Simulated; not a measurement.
# SrB: one candidate structure

Where does SrB go from the start given, FeSi (B20) type (P2_13, No. 198)?

Program: an electronic-structure code. Level of theory: DFT PBE, scalar-relativistic, plane waves, PAW. These are calculated values, not measurements.

**1. The system as given**

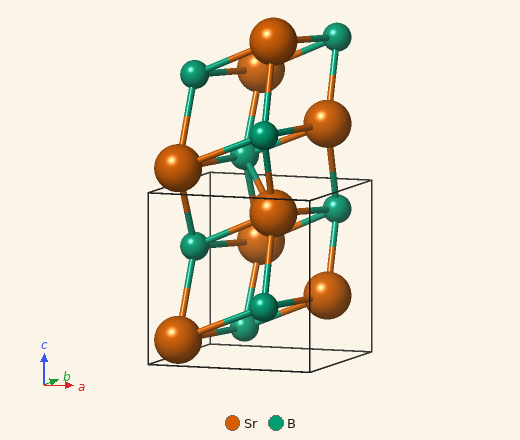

The starting structure, seen slightly off an axis (strontium orange, boron teal). 1×1×2 cells are drawn.

Structure file:

```xyz
8
Lattice="5.2432 0.0000 0.0000 0.0000 5.2432 0.0000 0.0000 0.0000 5.2432" Properties=species:S:1:pos:R:3 pbc="T T T"
Sr    0.7026    0.7026    0.7026
Sr    1.9190    4.5406    3.3242
Sr    3.3242    1.9190    4.5406
Sr    4.5406    3.3242    1.9190
B     4.4279    4.4279    4.4279
B     3.4369    0.8153    1.8063
B     1.8063    3.4369    0.8153
B     0.8153    1.8063    3.4369
```

This is candidate A: FeSi (B20) type (P2_13, No. 198).

**2. Probe: one point at the start (candidate A)**

Contents of input.yaml:

```yaml
crystal:
  lattice:
    - [5.2431673148, 0.0, 0.0]
    - [0.0, 5.2431673148, 0.0]
    - [0.0, 0.0, 5.2431673148]
  atoms:
    - { symbol: Sr, position: [0.134, 0.134, 0.134] }
    - { symbol: Sr, position: [0.366, 0.866, 0.634] }
    - { symbol: Sr, position: [0.634, 0.366, 0.866] }
    - { symbol: Sr, position: [0.866, 0.634, 0.366] }
    - { symbol: B, position: [0.8445, 0.8445, 0.8445] }
    - { symbol: B, position: [0.6555, 0.1555, 0.3445] }
    - { symbol: B, position: [0.3445, 0.6555, 0.1555] }
    - { symbol: B, position: [0.1555, 0.3445, 0.6555] }
basis:
  ecutwfc: 420
kpoints:
  mp_grid: { grid: [4, 4, 4] }
hamiltonian:
  xc: pbe
scf:
  occupations: { method: gaussian, width: 0.1 }
  lower_state_search: "off"
output:
  forces: true
  stress: true
  eigenvalues: true
```

Command:

```sh
> dft run input.yaml --threads 1 --pin off --max-ram 2560MiB --backend cpu --events-out ev --progress --plain --runs-dir out
```

Output, cut to the lines that bear on the results:

```text
Warning: RAYON_NUM_THREADS=1 ignored (pool sized by the plan → 1); use --threads N
[...]
Pseudopotentials: kind: paw
Pseudopotential: Sr, paw, valence charge 10, recommended cutoff 420 eV (normal), Sr.paw
Pseudopotential: B, paw, valence charge 3, recommended cutoff 420 eV (normal), B.paw
Functional definition: PBE
[...]
Crystal: 8 atoms, lattice volume = 144.139 Å³
Basis set: ecut = 420 eV, 2801 PW (Γ), exchange–correlation on 72×72×72 points (8 copies of the dense FFT grid, shifted against one another)
Bands: 34, of which v1, the nominal top of the filled ones, is band 26 counted from 1 (25 counted from 0)
Symmetry: 12 space group operations
Space group: P213 (ITA 198), of the structure as read, at distance tolerance 5.2e-5 Å
[...]
Entropy (-TS):   -0.047984 eV (-5.998 meV/atom)
Fermi energy:    9.801532 eV
[...]
--- Forces (eV/Å), atoms counted from 1 ---
  atom   1  Sr     1.11294875     1.11294875     1.11294875
  atom   2  Sr    -1.11294875    -1.11294875     1.11294875
  atom   3  Sr     1.11294875    -1.11294875    -1.11294875
  atom   4  Sr    -1.11294875     1.11294875    -1.11294875
  atom   5  B     -0.18673820    -0.18673820    -0.18673820
  atom   6  B      0.18673820     0.18673820    -0.18673820
  atom   7  B     -0.18673820     0.18673820     0.18673820
  atom   8  B      0.18673820    -0.18673820     0.18673820
[...]
--- Stress (GPa, compression-positive) ---
       14.532232       0.000000       0.000000
        0.000000      14.532232      -0.000000
        0.000000      -0.000000      14.532232
  P = ⅓ Tr σ = 14.5322 GPa (145.322 kbar)
--- Band table (eV; the first three rows and the last of 11) ---
[...]
```

Wall time 3.9 s (1 thread of Arm Neoverse V2, shared host); peak memory 0.31 GiB.

From the probe: pressure 14.5 GPa, largest force 1.93 eV/Å, gap on this mesh none (metal). Stress or forces are large, so a loose relaxation on a coarse mesh comes first.

**3. Coarse relaxation (candidate A)**

input.yaml: that of step 2 with these lines changed.

```diff
@@ -27 +27,6 @@
   eigenvalues: true
+relax:
+  adjacent_minimum: "off"
+  f_tol: 0.04
+  max_steps: 70
+  cell: { stress_tol: 0.4 }
```

Command:

```sh
> dft run input.yaml --threads 1 --pin off --max-ram 2560MiB --backend cpu --events-out ev --progress --plain --runs-dir out
```

Output:

```text
Warning: RAYON_NUM_THREADS=1 ignored (pool sized by the plan → 1); use --threads N
Engine: dft, aarch64-unknown-linux-gnu
[... 4 set-up lines as earlier in the session ...]
  parameter kappa = 0.804
  parameter beta = 0.06672455060314922
  exchange = pbe_x(kappa = kappa, mu = beta*pi^2/3)
  correlation = pbe_c(beta = beta)
Crystal: 8 atoms, lattice volume = 144.139 Å³
Basis set: ecut = 420 eV, 2801 PW (Γ), exchange–correlation on 72×72×72 points (8 copies of the dense FFT grid, shifted against one another)
Bands: 34, of which v1, the nominal top of the filled ones, is band 26 counted from 1 (25 counted from 0)
[... 2 set-up lines as earlier in the session ...]
k-points: 11 of 64 (time reversal used)
Non-local potential: Sr, projectors of the file, l = 0: 3, l = 1: 2, l = 2: 2
Non-local potential: B, projectors of the file, l = 0: 2, l = 1: 2, l = 2: 1
PAW form: soft (Blöchl's): semilocal exchange-correlation on the pseudo side does not see the compensation charge
PAW one-centre angular grid: Sr, 110 points (default); XC on 64 Gauss nodes
PAW one-centre angular grid: B, 110 points (default); XC on 64 Gauss nodes
Initial density: superposition of atomic densities (neutral atoms: chi_scale 0, normalization atom), corrected by the library's trained network
Initial wavefunctions: pseudopotential atomic-orbital guess
Functional: x = pbe(κ = 0.804, μ = 0.2195149727645171), c = pbe(β = 0.06672455060314922)
SCF iter   1: F=—  HF=-14788.574525 eV  |F-HF|=—  |Δ(HF+E_count)|=         —  Δρ=4.79e-3  dr2=3.39e-2  ethr=1.77e-3  ⟨swp⟩=9.6  Hψ=2323  notcnv=0
preconditioner: auto → Resta (q_TF=auto, 2.302 Å⁻¹)  ε∞=4.0  [insulator: Δε(μ)=0.135 eV  Ē_g=11.871 eV  σ=0.100 eV  W_gap=0.56  n_scr=26 (ndim 8)  ℏωp=20.5 eV  f_vac=0.000  D(μ)=9.34/eV (n_scr^D=92)  ε∞_Penn≈4.0]
SCF iter   2: F=—  HF=-14788.568921 eV  |F-HF|=—  |Δ(HF+E_count)|=   5.60e-3  Δρ=2.39e-3  dr2=9.06e-3  ethr=6.52e-5  ⟨swp⟩=1.5  Hψ=495  notcnv=0  defer=2
SCF iter   3: F=—  HF=-14788.566939 eV  |F-HF|=—  |Δ(HF+E_count)|=   1.98e-3  Δρ=2.84e-4  dr2=1.36e-4  ethr=1.74e-5  ⟨swp⟩=2.1  Hψ=469  notcnv=0  defer=2
SCF iter   4: F=—  HF=-14788.566949 eV  |F-HF|=—  |Δ(HF+E_count)|=   9.97e-6  Δρ=7.96e-5  dr2=1.01e-5  ethr=2.61e-7  ⟨swp⟩=2.8  Hψ=634  notcnv=0  defer=2
SCF iter   5: F=—  HF=-14788.566944 eV  |F-HF|=—  |Δ(HF+E_count)|=   4.92e-6  Δρ=2.28e-5  dr2=6.98e-7  ethr=1.93e-8  ⟨swp⟩=2.1  Hψ=485  notcnv=0  defer=2
SCF iter   6: F=-14788.566944 eV  HF=-14788.566944 eV  |F-HF|=2.92e-9  |Δ(HF+E_count)|=   1.70e-7  Δρ=4.77e-6  dr2=2.43e-8  ethr=1.92e-10  ⟨swp⟩=10.5  Hψ=1948  notcnv=0
SCF 1 converged in 6 iterations: F = -14788.566944 eV  dr2 = 2.43e-8
relax step   1: F+E_penalty+E_count = -14788.56694434 eV  Δ(F+E_penalty+E_count) = +0.000e0 eV  max|allowed force component| = 1.113e0 eV/Å  Δτ_max = 0.0000 Å  P = +14.532 GPa  Ω = 144.139 Å³  (6 SCF iters, dr2 threshold 1.00e-7 eV, accepted)
Crystal: 8 atoms, lattice volume = 165.528 Å³
Basis set: ecut = 420 eV, 3239 PW (Γ), exchange–correlation on 72×72×72 points (8 copies of the dense FFT grid, shifted against one another)
Initial density: handed on by an earlier stage of this run
Initial wavefunctions: those handed on with the density
iter 1 solved again at ethr=4.70e-4 eV; its pass at ethr=3.10e-3 eV (dr2=2.44e-1 eV) is discarded
SCF iter   1: F=—  HF=-14790.930799 eV  |F-HF|=—  |Δ(HF+E_count)|=         —  Δρ=1.22e-2  dr2=2.40e-1  ethr=4.70e-4  ⟨swp⟩=1.4  Hψ=2367  notcnv=0
preconditioner: auto → Kerker (q_TF=auto, 2.249 Å⁻¹)  [metal: Δε(μ)=0.095 eV  Ē_g=11.889 eV  σ=0.100 eV  W_gap=0.44  n_scr=26 (ndim 8)  ℏωp=19.1 eV  f_vac=0.000  D(μ)=6.85/eV (n_scr^D=56)]
SCF iter   2: F=—  HF=-14790.880346 eV  |F-HF|=—  |Δ(HF+E_count)|=   5.05e-2  Δρ=6.44e-3  dr2=7.71e-2  ethr=4.62e-4  ⟨swp⟩=1.0  Hψ=374  notcnv=0
SCF iter   3: F=—  HF=-14790.856047 eV  |F-HF|=—  |Δ(HF+E_count)|=   2.43e-2  Δρ=9.78e-4  dr2=2.91e-3  ethr=1.48e-4  ⟨swp⟩=2.2  Hψ=477  notcnv=0
SCF iter   4: F=—  HF=-14790.855561 eV  |F-HF|=—  |Δ(HF+E_count)|=   4.86e-4  Δρ=3.43e-4  dr2=2.25e-4  ethr=5.60e-6  ⟨swp⟩=2.1  Hψ=495  notcnv=0
SCF iter   5: F=—  HF=-14790.855451 eV  |F-HF|=—  |Δ(HF+E_count)|=   1.10e-4  Δρ=7.41e-5  dr2=1.27e-5  ethr=4.32e-7  ⟨swp⟩=2.6  Hψ=602  notcnv=0
SCF iter   6: F=-14790.855452 eV  HF=-14790.855452 eV  |F-HF|=2.04e-8  |Δ(HF+E_count)|=   1.65e-6  Δρ=1.79e-5  dr2=6.55e-7  ethr=1.54e-9  ⟨swp⟩=6.3  Hψ=2091  notcnv=0
SCF 2 converged in 6 iterations: F = -14790.855452 eV  dr2 = 6.55e-7
relax step   2: F+E_penalty+E_count = -14790.85545244 eV  Δ(F+E_penalty+E_count) = -2.289e0 eV  max|allowed force component| = 5.988e-1 eV/Å  Δτ_max = 0.1969 Å  P = +3.380 GPa  Ω = 165.528 Å³  energy of the carried Pulay correction = -6.134e-3 eV  (6 SCF iters, dr2 threshold 8.00e-7 eV, accepted)
Crystal: 8 atoms, lattice volume = 173.812 Å³
Basis set: ecut = 420 eV, 3407 PW (Γ), exchange–correlation on 72×72×72 points (8 copies of the dense FFT grid, shifted against one another)
iter 1 solved again at ethr=2.54e-4 eV; its pass at ethr=3.10e-3 eV (dr2=1.32e-1 eV) is discarded
SCF iter   1: F=—  HF=-14791.582237 eV  |F-HF|=—  |Δ(HF+E_count)|=         —  Δρ=8.94e-3  dr2=1.34e-1  ethr=2.54e-4  ⟨swp⟩=1.1  Hψ=2238  notcnv=0
preconditioner: auto → Kerker (q_TF=auto, 2.231 Å⁻¹)  [metal: Δε(μ)=0.022 eV  Ē_g=11.885 eV  σ=0.100 eV  W_gap=0.12  n_scr=26 (ndim 8)  ℏωp=18.7 eV  f_vac=0.000  D(μ)=6.11/eV (n_scr^D=56)]
SCF iter   2: F=—  HF=-14791.555090 eV  |F-HF|=—  |Δ(HF+E_count)|=   2.71e-2  Δρ=4.90e-3  dr2=4.96e-2  ethr=2.54e-4  ⟨swp⟩=1.0  Hψ=374  notcnv=0
SCF iter   3: F=—  HF=-14791.539315 eV  |F-HF|=—  |Δ(HF+E_count)|=   1.58e-2  Δρ=7.02e-4  dr2=1.38e-3  ethr=9.54e-5  ⟨swp⟩=2.0  Hψ=468  notcnv=0
SCF iter   4: F=—  HF=-14791.539167 eV  |F-HF|=—  |Δ(HF+E_count)|=   1.48e-4  Δρ=1.82e-4  dr2=5.51e-5  ethr=2.64e-6  ⟨swp⟩=2.5  Hψ=596  notcnv=0
SCF iter   5: F=—  HF=-14791.538996 eV  |F-HF|=—  |Δ(HF+E_count)|=   1.71e-4  Δρ=3.99e-5  dr2=3.31e-6  ethr=1.06e-7  ⟨swp⟩=2.7  Hψ=664  notcnv=0
SCF iter   6: F=-14791.538996 eV  HF=-14791.538996 eV  |F-HF|=3.39e-8  |Δ(HF+E_count)|=   3.75e-7  Δρ=1.30e-5  dr2=3.33e-7  ethr=1.54e-9  ⟨swp⟩=7.8  Hψ=1844  notcnv=0
SCF 3 converged in 6 iterations: F = -14791.538996 eV  dr2 = 3.33e-7
relax step   3: F+E_penalty+E_count = -14791.53899614 eV  Δ(F+E_penalty+E_count) = -6.835e-1 eV  max|allowed force component| = 2.106e-1 eV/Å  Δτ_max = 0.1950 Å  P = +0.801 GPa  Ω = 173.812 Å³  energy of the carried Pulay correction = -8.290e-3 eV  (6 SCF iters, dr2 threshold 8.00e-7 eV, accepted)
[... 11 lines left out ...]
relax step   4: F+E_penalty+E_count = -14791.67565327 eV  Δ(F+E_penalty+E_count) = -1.367e-1 eV  max|allowed force component| = 8.917e-2 eV/Å  Δτ_max = 0.1303 Å  P = +1.265 GPa  Ω = 175.688 Å³  energy of the carried Pulay correction = -8.763e-3 eV  (6 SCF iters, dr2 threshold 8.00e-7 eV, accepted)
[... 13 lines left out ...]
relax step   5: F+E_penalty+E_count = -14791.70310284 eV  Δ(F+E_penalty+E_count) = -2.745e-2 eV  max|allowed force component| = 5.257e-2 eV/Å  Δτ_max = 0.0323 Å  P = +0.902 GPa  Ω = 177.813 Å³  energy of the carried Pulay correction = -9.292e-3 eV  (6 SCF iters, dr2 threshold 8.00e-7 eV, accepted)
[... 11 lines left out ...]
relax step   6: F+E_penalty+E_count = -14791.71948683 eV  Δ(F+E_penalty+E_count) = -1.638e-2 eV  max|allowed force component| = 7.105e-3 eV/Å  Δτ_max = 0.0790 Å  P = -0.428 GPa  Ω = 186.701 Å³  energy of the carried Pulay correction = -1.143e-2 eV  (6 SCF iters, dr2 threshold 8.00e-7 eV, accepted)
[... 12 lines left out ...]
relax step   7: F+E_penalty+E_count = -14791.72526409 eV  Δ(F+E_penalty+E_count) = -5.777e-3 eV  max|allowed force component| = 2.830e-3 eV/Å  Δτ_max = 0.0184 Å  P = +0.006 GPa  Ω = 183.634 Å³  energy of the carried Pulay correction = -1.071e-2 eV  (6 SCF iters, dr2 threshold 4.58e-7 eV, accepted)
Basis set: ecut = 420 eV, 3695 PW (Γ), exchange–correlation on 80×80×80 points (8 copies of the dense FFT grid, shifted against one another)
Initial wavefunctions: pseudopotential atomic-orbital guess (no wavefunctions were taken with the density)
iter 1 solved again at ethr=9.15e-7 eV; its pass at ethr=3.10e-3 eV (dr2=4.76e-4 eV) is discarded
SCF iter   1: F=—  HF=-14791.751856 eV  |F-HF|=—  |Δ(HF+E_count)|=         —  Δρ=2.95e-4  dr2=2.92e-5  ethr=9.15e-7  ⟨swp⟩=3.3  Hψ=3085  notcnv=0
preconditioner: auto → Kerker (q_TF=auto, 2.211 Å⁻¹)  [metal: Δε(μ)=0.038 eV  Ē_g=11.750 eV  σ=0.100 eV  W_gap=0.21  n_scr=32 (ndim 8)  ℏωp=18.2 eV  f_vac=0.000  D(μ)=6.00/eV (n_scr^D=32)]
SCF iter   2: F=—  HF=-14791.752005 eV  |F-HF|=—  |Δ(HF+E_count)|=   1.50e-4  Δρ=1.59e-4  dr2=6.10e-6  ethr=5.62e-8  ⟨swp⟩=2.0  Hψ=488  notcnv=0
SCF iter   3: F=—  HF=-14791.752104 eV  |F-HF|=—  |Δ(HF+E_count)|=   9.89e-5  Δρ=2.15e-5  dr2=2.18e-7  ethr=1.17e-8  ⟨swp⟩=2.7  Hψ=666  notcnv=0
SCF iter   4: F=—  HF=-14791.752099 eV  |F-HF|=—  |Δ(HF+E_count)|=   5.05e-6  Δρ=1.15e-6  dr2=3.09e-9  ethr=4.20e-10  ⟨swp⟩=2.0  Hψ=487  notcnv=0
iter 5 did not close the SCF: its close was put off for the readings that it lacked (scf_convergence_deferred on its scf_iter line)
SCF iter   5: F=-14791.752099 eV  HF=-14791.752099 eV  |F-HF|=6.55e-11  |Δ(HF+E_count)|=  3.40e-10  Δρ=3.51e-7  dr2=4.68e-10  ethr=5.95e-12  ⟨swp⟩=2.5  Hψ=669  notcnv=0
SCF iter   6: F=-14791.752099 eV  HF=-14791.752099 eV  |F-HF|=7.28e-12  |Δ(HF+E_count)|=  3.09e-11  Δρ=9.60e-8  dr2=3.70e-11  ethr=1.00e-12  ⟨swp⟩=4.0  Hψ=1399  notcnv=0
SCF 8 converged in 6 iterations: F = -14791.752099 eV  dr2 = 3.70e-11
relax step   8: F+E_penalty+E_count = -14791.75209899 eV  Δ(F+E_penalty+E_count) = -2.683e-2 eV  max|allowed force component| = 2.836e-3 eV/Å  Δτ_max = 0.0000 Å  P = +0.145 GPa  Ω = 183.634 Å³  stress off target by 1.45e-1 GPa  SCF on the basis re-selected at this cell (its energy is not comparable with the rows above)  (6 SCF iters)
basis re-selected at this cell: Δ(F+E_penalty+E_count) = -2.683e-2 eV, ΔP = +0.140 GPa vs the last step (what re-selecting the basis moved, of the pressure what is left beyond the Pulay correction that the steps carried, after the strain that the cell walked since its last selection, with what the two solves' SCF thresholds leave and, on support functions, any second-order correction that the steps lacked; it is no measure of the basis error at this ecutwfc). The dense FFT grid was sized anew with the basis: this SCF ran on 40×40×40 points, the steps before it on 36×36×36, so part of this shift can come from that change (see relax.cell in the input reference). This SCF's stress stands 1.45e-1 GPa from its target on what of the cell is left free (relax.cell.stress_tol is 4.00e-1 GPa) and its largest allowed force component is 2.84e-3 eV/Å (relax.f_tol is 4.00e-2 eV/Å): within both
SCF converged after 6 iterations
Free energy (F): -14791.752099 eV
Harris-Foulkes:  -14791.752099 eV  (|F-HF|=7.28e-12)
Internal energy: -14791.722097 eV  (E = F + TS)
E sigma→0 (E₀):  -14791.737098 eV
Entropy (-TS):   -0.030002 eV (-3.750 meV/atom)
Fermi energy:    7.146945 eV
--- Per-component energies (eV) ---
  E_band       = -363.918317
  E_kinetic    = 1138.579986
  E_local      = -2646.745247  (includes V_loc(G=0)·N_el)
  E_nonlocal   = 865.208154
  E_hartree    = 617.949132
  E_xc         = -809.535906
  E_vxc        = -784.703874  (∫ρ·V_xc dr)
  E_paw        = -11092.052315  (= ΣΔE_a)
  E_vpaw       = -172.155617  (= ΣTr[D̂ρ^β])
  E_aug_tail   = -0.000011  (compensation charges beyond the density's cutoff)
  E_ewald      = -2865.125890
  E_smearing   = -0.030002  (= −TS)
  E_closure    = -0.000000  (closes the sum)
  Σ components = -14791.752099   (vs F -14791.752099, Δ=0.00e0)
--- Forces (eV/Å), atoms counted from 1 ---
  atom   1  Sr     0.00006043     0.00006043     0.00006043
  atom   2  Sr    -0.00006043    -0.00006043     0.00006043
  atom   3  Sr     0.00006043    -0.00006043    -0.00006043
  atom   4  Sr    -0.00006043     0.00006043    -0.00006043
  atom   5  B      0.00283617     0.00283617     0.00283617
  atom   6  B     -0.00283617    -0.00283617     0.00283617
  atom   7  B      0.00283617    -0.00283617    -0.00283617
  atom   8  B     -0.00283617     0.00283617    -0.00283617
  max |Σ_I F_I| component: 1.43e-16 eV/Å
--- Stress (GPa, compression-positive) ---
        0.145321       0.000000       0.000000
        0.000000       0.145321       0.000000
        0.000000       0.000000       0.145321
  P = ⅓ Tr σ = 0.1453 GPa (1.453 kbar)
--- Band table (eV; the first three rows and the last of 11) ---
  k-point 0: bands = ["-27.5986", "-27.5209", "-27.5209", "-27.5209", "-9.9304", "-9.9304", "-9.9304", "-9.6858", "-9.6858", "-9.6858", "-9.6276", "-9.6276", "-9.4909", "-9.4465", "-9.4465", "-9.4465", "0.1527", "1.8298", "1.8298", "1.8298", "6.2772", "6.2772", "6.2772", "6.8136", "6.8136", "6.8136", "7.8367", "7.8367", "8.4200", "8.8056", "8.8056", "8.8056", "9.7900", "9.7900"]
  k-point 1: bands = ["-27.5892", "-27.5397", "-27.5189", "-27.5135", "-9.9345", "-9.9282", "-9.8541", "-9.7807", "-9.7364", "-9.6218", "-9.6010", "-9.5939", "-9.5223", "-9.4678", "-9.4641", "-9.4583", "0.4512", "1.6232", "1.9827", "2.0494", "5.9251", "6.3114", "6.3437", "6.4247", "6.4742", "7.3859", "7.4400", "7.9409", "8.1855", "8.4733", "8.5270", "8.8362", "9.5591", "9.6785"]
  k-point 2: bands = ["-27.5659", "-27.5659", "-27.5147", "-27.5147", "-9.9164", "-9.9164", "-9.8107", "-9.8107", "-9.7107", "-9.7107", "-9.5757", "-9.5757", "-9.5081", "-9.5081", "-9.4741", "-9.4741", "1.1183", "1.1183", "2.1760", "2.1760", "5.9106", "5.9106", "6.3738", "6.3738", "6.8321", "6.8321", "7.2200", "7.2200", "8.3196", "8.3196", "8.6667", "8.6667", "9.5088", "9.5088"]
  k-point 10: bands = ["-27.5402", "-27.5402", "-27.5402", "-27.5402", "-9.9968", "-9.9968", "-9.9968", "-9.9968", "-9.5100", "-9.5100", "-9.5100", "-9.5100", "-9.4998", "-9.4998", "-9.4998", "-9.4998", "2.1710", "2.1710", "2.1710", "2.1710", "5.0926", "5.0926", "5.0926", "5.0926", "7.4752", "7.4752", "7.4752", "7.4752", "7.5046", "7.5046", "7.5046", "7.5046", "11.1482", "11.1482"]
--- Relaxed structure (7 steps of the walk, 7 accepted, 1 SCFs on fresh bases) ---
  F+E_penalty+E_count = -14791.75209899 eV   max|allowed force component| = 2.836e-3 eV/Å   (the final SCF, on the basis selected at the relaxed cell)
  cell:  # Å, volume = 183.6343 Å³
    - [5.683963454637091, -4.622231866529366e-33, 2.311115933264683e-33]
    - [-5.5209991739100757e-33, 5.683963454637091, -7.703719777548943e-34]
    - [2.5679065925163142e-33, -7.703719777548943e-34, 5.683963454637091]
  atoms:
    - { symbol: Sr, position: [0.19597640477279565, 0.19597640477279565, 0.19597640477279565] }
    - { symbol: Sr, position: [0.3040235952272043, 0.8040235952272042, 0.6959764047727958] }
    - { symbol: Sr, position: [0.6959764047727958, 0.3040235952272043, 0.8040235952272042] }
    - { symbol: Sr, position: [0.8040235952272042, 0.6959764047727958, 0.3040235952272043] }
    - { symbol: B, position: [0.8231463781392704, 0.8231463781392704, 0.8231463781392704] }
    - { symbol: B, position: [0.6768536218607296, 0.17685362186072953, 0.3231463781392704] }
    - { symbol: B, position: [0.3231463781392704, 0.6768536218607296, 0.17685362186072953] }
    - { symbol: B, position: [0.17685362186072953, 0.3231463781392704, 0.6768536218607296] }
```

It took 40 s on 1 thread of Arm Neoverse V2, shared host; peak memory 0.36 GiB.

The steps of the relaxation:

| step | energy from step 1 (eV/cell) | largest force component (eV/Å) | pressure (GPa) | volume (Å³) |
| --- | --- | --- | --- | --- |
| 1 | 0.0000 | 1.1129 | 14.53 | 144.14 |
| 2 | -2.2885 | 0.5988 | 3.38 | 165.53 |
| 3 | -2.9721 | 0.2106 | 0.80 | 173.81 |
| 4 | -3.1087 | 0.0892 | 1.27 | 175.69 |
| 5 | -3.1362 | 0.0526 | 0.90 | 177.81 |
| 6 | -3.1525 | 0.0071 | -0.43 | 186.70 |
| 7 | -3.1583 | 0.0028 | 0.01 | 183.63 |
| 8 | -3.1852 | 0.0028 | 0.15 | 183.63 |

Step 1 is the start. Step 8 repeats the geometry before it on a plane-wave basis chosen anew for that cell, so its energy need not be comparable with the rows above.

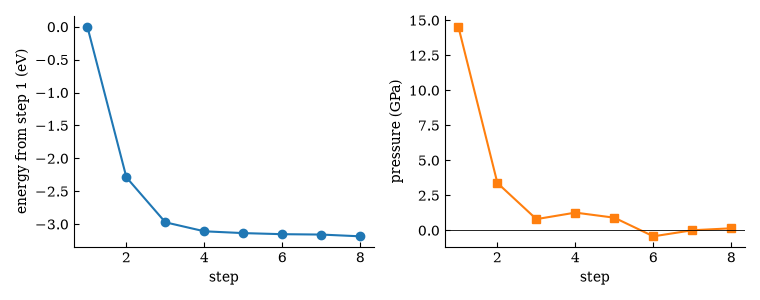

Energy and pressure along the relaxation.

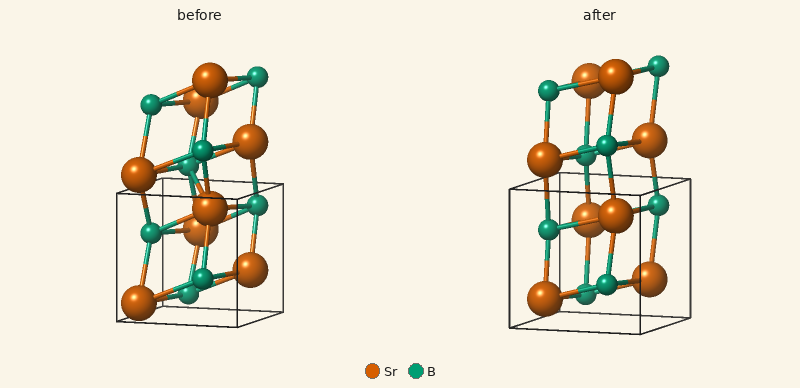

The structure before (left) and after (right) the relaxation, drawn at the same scale.

|  | before | after | change |
| --- | --- | --- | --- |
| a (Å) | 5.243 | 5.684 | +8.4 % |
| b (Å) | 5.243 | 5.684 | +8.4 % |
| c (Å) | 5.243 | 5.684 | +8.4 % |
| volume (Å³/atom) | 18.02 | 22.95 | +27.4 % |
| shortest distance (Å) | 2.629 | 2.829 | +7.6 % |
| space group (0.01 Å) | P2_13 | P2_13 | same |

The run keeps the 12 symmetry operations of the start, so it could not have lowered the symmetry.

(Part 1 of 3 ends here.)
